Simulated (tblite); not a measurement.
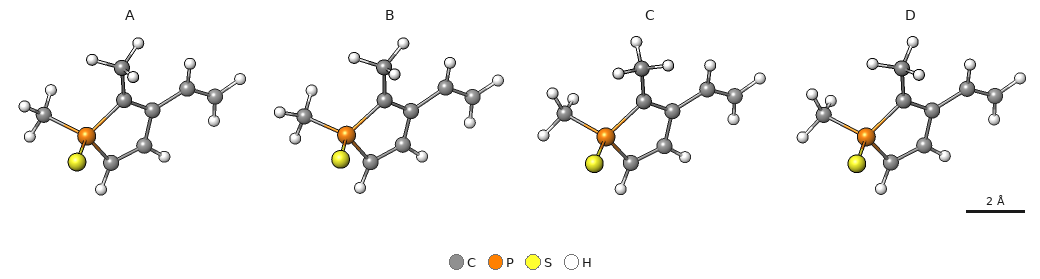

4 geometries from one relaxation of C8H11PS, in shuffled order. A ball-and-stick model, seen from a free direction.

All numbers below come from tblite, GFN2-xTB geometry optimisation, gas phase. 

Order the frames from highest to lowest energy.

Answer. B, A, D, C. They are steps 0, 33, 81, 128, at +215.3 kJ/mol, +5.03 kJ/mol, +1.70 kJ/mol relative to the last. An H atom moves most after the best rigid fit: 0.96 Å. By element the largest moves are H 0.96 Å, S 0.31 Å, C 0.13 Å, P 0.08 Å. Near-neighbour distances that change, for instance: P–S 1.690 → 1.941 Å, C–C 1.413 → 1.464 Å, C–P 1.792 → 1.839 Å, C–H 1.132 → 1.092 Å. Among the angles between lasting bonds that change: P–C–H 115.9° → 108.1°, C–P–C 112.0° → 106.6°, H–C–H 105.1° → 110.5°. Groups turn about C–C by about 50°, C–P by about 35°. Over 128 geometry steps the energy falls by 215.3 kJ/mol. Cost: 1.3 s on 1 thread of Arm Neoverse V1, with other jobs on the host.
